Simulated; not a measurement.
# Single-point calculation, with input and output: HfOs

HfOs (Pm-3m, 2 atoms in the cell), computed with DFT PBEsol, scalar-relativistic, plane waves, PAW, no spin polarisation.

It belongs to a series of runs on one base structure; here: volume 16.406 Å³/atom.

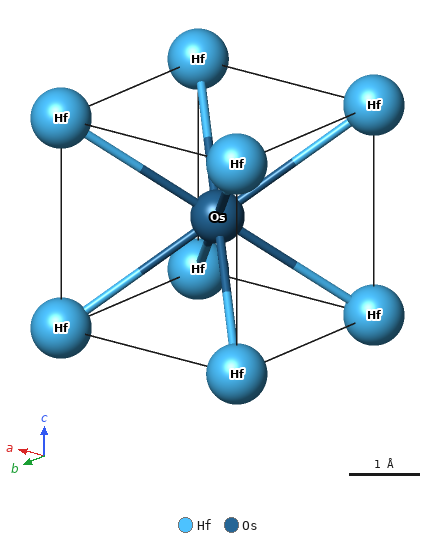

The structure (ball-and-stick view of the cell of the calculation, seen at an oblique angle). An atom can appear more than once, as a periodic image. Near neighbours in the periodic cell (some may lie outside the picture): Hf has 8 Os at 2.77 Å; Os has 8 Hf at 2.77 Å.

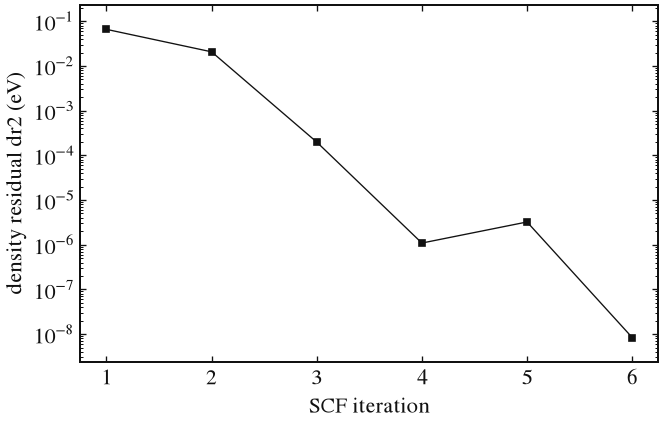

Convergence of the self-consistent field: density residual dr2 against the SCF iteration. The residual comes down, with one marked jump up, by a factor of about 3, at step 5.

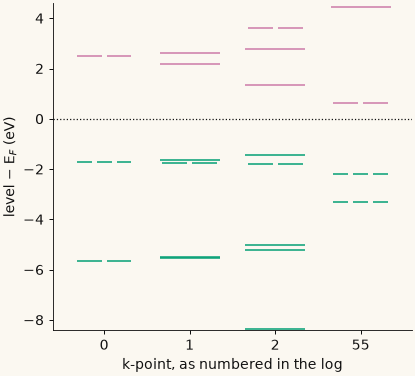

Kohn–Sham levels near the Fermi level (dotted) at the few k-points that the log prints; levels within 0.02 eV of each other stand side by side. The system is metallic on the full mesh.

The input that produced these results follows, with the program's output.

Input file:
```yaml
crystal:
  lattice:
    - [3.2014361274, 0.0, 0.0]
    - [0.0, 3.2014361274, 0.0]
    - [0.0, 0.0, 3.2014361274]
  atoms:
    - { symbol: Hf, position: [0.0, 0.0, 0.0] }
    - { symbol: Os, position: [0.5, 0.5, 0.5] }
basis:
  ecutwfc: 420
  ecutrho_ratio: 4
kpoints:
  mp_grid: { grid: [10, 10, 10] }
hamiltonian:
  xc: pbesol
scf:
  occupations: { method: gaussian, width: 0.05 }
output:
  forces: true
  stress: true
  eigenvalues: true
```

Launch command:
```bash
dft run input.yaml --threads 4 --pin off --max-ram 8192MiB --backend cpu --events-out ev --progress --plain --runs-dir out
```

Log:
```
Engine: dft, x86_64-unknown-linux-gnu
Pseudopotentials: kind: paw
Pseudopotential: Hf, paw, valence charge 26, recommended cutoff 420 eV (normal), Hf.paw
Pseudopotential: Os, paw, valence charge 16, recommended cutoff 420 eV (normal), Os.paw
Functional definition: PBEsol
  exchange = pbesol_x
  correlation = pbesol_c
Crystal: 2 atoms, lattice volume = 32.812 Å³
Basis set: ecut = 420 eV, 619 PW (Γ), exchange–correlation on 48×48×48 points (8 copies of the dense FFT grid, shifted against one another)
Bands: 26, of which v1, the nominal top of the filled ones, is band 21 counted from 1 (20 counted from 0)
Symmetry: 48 space group operations
Space group: Pm-3m (ITA 221), of the structure as read, at distance tolerance 3.2e-5 Å
k-points: 56 of 1000
Non-local potential: Hf, projectors of the file, l = 0: 3, l = 1: 2, l = 2: 2, l = 3: 3
Non-local potential: Os, projectors of the file, l = 0: 3, l = 1: 2, l = 2: 2, l = 3: 1
PAW form: soft (Blöchl's): semilocal exchange-correlation on the pseudo side does not see the compensation charge
PAW frozen core: Hf, regenerated for the run's functional, and the local potential with it (the file was generated under x = pbe(κ = 0.804, μ = 0.2195149727645171), c = pbe(β = 0.06672455060314922))
PAW frozen core: Os, regenerated for the run's functional, and the local potential with it (the file was generated under x = pbe(κ = 0.804, μ = 0.2195149727645171), c = pbe(β = 0.06672455060314922))
PAW one-centre angular grid: Hf, 590 points (default); XC on 64 Gauss nodes
PAW one-centre angular grid: Os, 590 points (default); XC on 64 Gauss nodes
Initial density: superposition of atomic densities (neutral atoms: chi_scale 0, normalization atom), corrected by the library's trained network
Initial wavefunctions: pseudopotential atomic-orbital guess
Functional: x = pbesol(κ = 0.804, μ = 0.12345679012345678), c = pbesol(β = 0.046)
SCF iter   1: F=—  HF=-26850.380802 eV  |F-HF|=—  |Δ(HF+E_count)|=         —  Δρ=9.95e-3  dr2=6.59e-2  ethr=1.77e-3  ⟨swp⟩=5.0  Hψ=5300  notcnv=0
preconditioner: auto → Resta (q_TF=auto, 2.843 Å⁻¹)  ε∞=6.8  [insulator: Δε(μ)=0.119 eV  Ē_g=15.243 eV  σ=0.050 eV  W_gap=0.74  n_scr=18 (ndim 8)  ℏωp=36.7 eV  f_vac=0.000  D(μ)=0.23/eV (n_scr^D=0)  ε∞_Penn≈6.8]
SCF iter   2: F=—  HF=-26850.373479 eV  |F-HF|=—  |Δ(HF+E_count)|=   7.32e-3  Δρ=5.47e-3  dr2=2.07e-2  ethr=1.57e-4  ⟨swp⟩=1.1  Hψ=1910  notcnv=0  defer=1
SCF iter   3: F=—  HF=-26850.369976 eV  |F-HF|=—  |Δ(HF+E_count)|=   3.50e-3  Δρ=7.51e-4  dr2=1.98e-4  ethr=4.93e-5  ⟨swp⟩=2.0  Hψ=1686  notcnv=0  defer=5
SCF iter   4: F=—  HF=-26850.369938 eV  |F-HF|=—  |Δ(HF+E_count)|=   3.81e-5  Δρ=7.52e-5  dr2=1.09e-6  ethr=4.71e-7  ⟨swp⟩=2.1  Hψ=2242  notcnv=0  defer=5
SCF iter   5: F=—  HF=-26850.369927 eV  |F-HF|=—  |Δ(HF+E_count)|=   1.08e-5  Δρ=1.15e-4  dr2=3.23e-6  ethr=2.60e-9  ⟨swp⟩=3.0  Hψ=2934  notcnv=0  defer=5
SCF iter   6: F=-26850.369920 eV  HF=-26850.369920 eV  |F-HF|=1.94e-8  |Δ(HF+E_count)|=   6.41e-6  Δρ=8.02e-6  dr2=8.39e-9  ethr=2.38e-10  ⟨swp⟩=6.6  Hψ=7742  notcnv=0
SCF 1 converged in 6 iterations: F = -26850.369920 eV  dr2 = 8.39e-9
  greatest PAW one-centre occupation: 1.000 electrons in one spin orbital (limit 2), on the Os atom at site 1 (counted from 0), in its partial waves of l = 0
SCF converged after 6 iterations
Free energy (F): -26850.369920 eV
Harris-Foulkes:  -26850.369920 eV  (|F-HF|=1.94e-8)
Internal energy: -26850.369582 eV  (E = F + TS)
E sigma→0 (E₀):  -26850.369751 eV
Entropy (-TS):   -0.000338 eV (-0.169 meV/atom)
Fermi energy:    24.635715 eV
--- Per-component energies (eV) ---
  E_band       = 80.132458
  E_kinetic    = 991.908593
  E_local      = -5485.730412  (includes V_loc(G=0)·N_el)
  E_nonlocal   = -1235.875945
  E_hartree    = 2579.599044
  E_xc         = -565.135340
  E_vxc        = -552.538845  (∫ρ·V_xc dr)
  E_paw        = -15689.123336  (= ΣΔE_a)
  E_vpaw       = 1203.173882  (= ΣTr[D̂ρ^β])
  E_aug_tail   = -0.000068  (compensation charges beyond the density's cutoff)
  E_ewald      = -7447.511142
  E_core_change = 1.499025  (= ΣΔE_core)
  E_smearing   = -0.000338  (= −TS)
  E_closure    = 0.000000  (closes the sum)
  Σ components = -26850.369920   (vs F -26850.369920, Δ=0.00e0)
--- Forces (eV/Å), atoms counted from 1 ---
  atom   1  Hf    -0.00000000     0.00000000     0.00000000
  atom   2  Os     0.00000000    -0.00000000     0.00000000
  max |Σ_I F_I| component: 4.29e-29 eV/Å
--- Stress (GPa, compression-positive) ---
        4.669575       0.000000       0.000000
        0.000000       4.669575       0.000000
        0.000000       0.000000       4.669575
  P = ⅓ Tr σ = 4.6696 GPa (46.696 kbar)
--- Band table (eV; the first three rows and the last of 56) ---
  k-point 0: bands = ["-61.4014", "-37.0319", "-20.8117", "-20.8117", "-20.8117", "-5.6005", "-5.6005", "-5.6005", "13.0463", "13.0463", "13.0463", "13.0609", "13.0609", "13.0609", "13.0717", "15.3619", "18.9729", "18.9729", "22.9246", "22.9246", "22.9246", "27.1525", "27.1525", "30.8943", "30.8943", "30.8943"]
  k-point 1: bands = ["-61.4011", "-37.0303", "-20.8206", "-20.8106", "-20.8106", "-5.6475", "-5.5998", "-5.5998", "13.0427", "13.0475", "13.0475", "13.0558", "13.0615", "13.0615", "13.0694", "15.6028", "19.0869", "19.1556", "22.8938", "22.8938", "23.0012", "26.8259", "27.2532", "29.7452", "29.7452", "30.6989"]
  k-point 2: bands = ["-61.4003", "-37.0261", "-20.8437", "-20.8074", "-20.8074", "-5.7685", "-5.5979", "-5.5979", "13.0333", "13.0431", "13.0484", "13.0484", "13.0636", "13.0653", "13.0653", "16.2926", "19.4193", "19.6323", "22.8275", "22.8275", "23.2159", "25.9880", "27.4018", "28.2390", "28.2390", "30.1884"]
  k-point 55: bands = ["-61.3920", "-36.9756", "-20.8916", "-20.8916", "-20.8916", "-5.9702", "-5.9702", "-5.9702", "13.0347", "13.0422", "13.0422", "13.0422", "13.0782", "13.0782", "13.0782", "21.3074", "21.3074", "21.3074", "22.4320", "22.4320", "22.4320", "25.2458", "25.2458", "29.0825", "31.1558", "31.1558"]
```

Results in brief:

```json
{"quantity": "outcome", "value": "converged"}
{"quantity": "space group (tolerance 0.01 Å)", "value": "Pm-3m (221)"}
{"quantity": "electrons treated", "value": "42"}
{"quantity": "free energy", "value": "−26850.3699 eV"}
{"quantity": "Fermi energy", "value": "24.636 eV"}
{"quantity": "gap on the k-point mesh", "value": "none (metallic)"}
{"quantity": "pressure", "value": "4.67 GPa"}
{"quantity": "largest force (length of the vector)", "value": "under 0.001 eV/Å"}
{"quantity": "hardware", "value": "4 threads of Intel Xeon (Granite Rapids), 32 GiB of memory available, shared host"}
{"quantity": "wall time", "value": "0.54 s (CPU time 1.5 s)"}
{"quantity": "peak memory", "value": "0.42 GiB"}
```

Notes:

Spin–orbit coupling is left out, which matters for Hf and Os.
